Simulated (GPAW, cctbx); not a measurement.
# Convergence of structure factors with the k-point mesh: ZrAl₃

ZrAl₃, cubic, space group Pm3̄m (No. 221), a = 4.108 Å. Three structure factors of the conventional cell, by PBE in GPAW, with meshes from 2 × 2 × 2 to 6 × 6 × 6 at a cutoff of 450 eV. The geometry is the one relaxed with PBE.

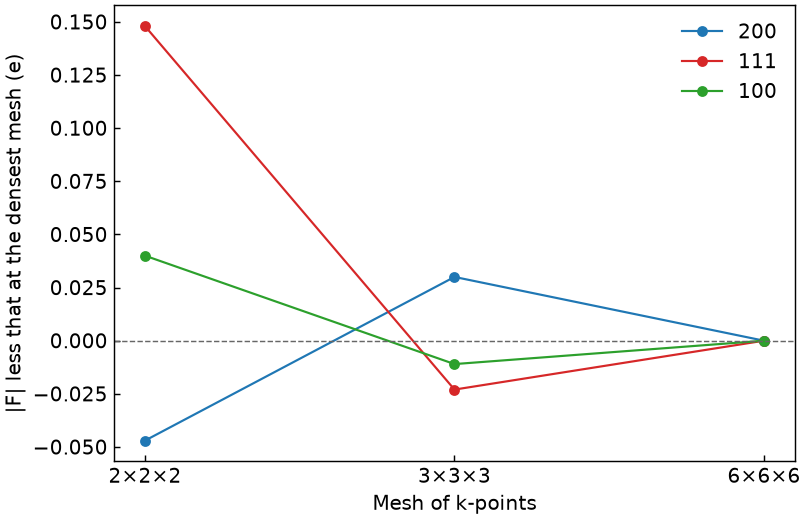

At 2 × 2 × 2 the worst of the three is off by 0.148 e from the last run. At 3 × 3 × 3, the last step before it, the difference is 0.030 e at most. Bonding changes these structure factors by 0.39, 0.28 and 0.11 e, against which the error of the coarsest run isn't small.

Unless a measurement is named, the values are calculated.

Run times and hardware (ZrAl3), on shared hosts:

| program | run | level | atoms | k-mesh | cutoff | hardware | runs | wall time |
| --- | --- | --- | --- | --- | --- | --- | --- | --- |
| GPAW | SCF and density | PBE | 4 | 6×6×6 | 450 eV | 4 MPI ranks of Arm Neoverse N1 | 1 | 10 s |
| cctbx | structure factors | – | – | – | – | 1 thread of Arm Neoverse N1 | 3 | 0.38 to 0.47 s each |
| GPAW | SCF and density | PBE | 4 | 2×2×2 | 450 eV | 4 MPI ranks of Arm Neoverse N1 | 1 | 8.8 s |
| GPAW | SCF and density | PBE | 4 | 3×3×3 | 450 eV | 4 MPI ranks of Arm Neoverse N1 | 1 | 9.2 s |

Each time is that of one step. Some steps read the files of earlier runs, which need not all be listed here.
